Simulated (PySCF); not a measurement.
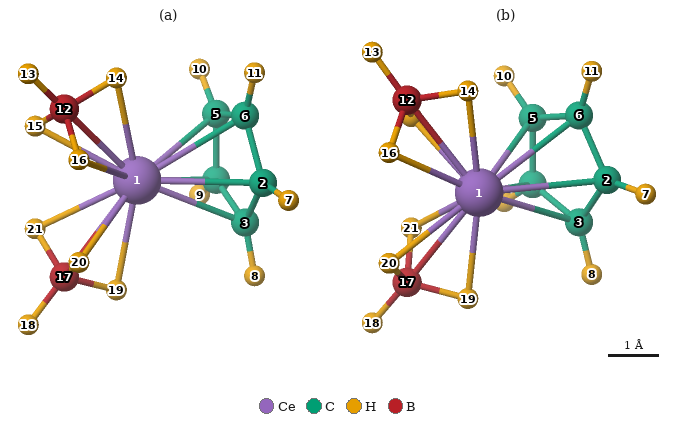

The structure of C5H13B2Ce (charge +1) before (left) and after (right) a relaxation, at one scale.

Style: ball-and-stick. Shown at a tilt.

Theory: RKS PBE0, Ce lcecp-2-SVP with ECP46, C def2-SVP, H def2-SVP, B def2-SVP; non-relativistic Hamiltonian with scalar-relativistic core potentials; density fitting (PySCF 2.14.0). (symmetry kept (Cs))

Summarise the run.

Answer. The run was cut off at its time limit before the relaxation converged, so the last structure is only a point on the way. After 42 geometry steps the energy has fallen by 1.007 eV. The largest force component goes from 4.1 to 0.027 eV/Å. The largest moves after the best rigid fit, 0.84 Å, are those of H atoms. By element the largest moves are H 0.84 Å, Ce 0.68 Å, C 0.47 Å, B 0.22 Å. Near-neighbour distances that change, for instance: Ce–H 2.329 → 2.125 Å, C–Ce 2.527 → 2.656 Å, C–Ce 2.527 → 2.612 Å, Ce–H 2.329 → 2.250 Å. Bond angles that change, for instance: Ce–B–H 70.6° → 60.5°, H–B–H 109.5° → 100.7°, Ce–H–B 79.0° → 87.4°.

Timing: the PySCF run behind this (21 atoms in its input) was stopped at its time limit after 22 min of wall time on 4 threads of Intel Xeon at 2.5 GHz (Skylake/Cascade Lake). The host was shared with other jobs.
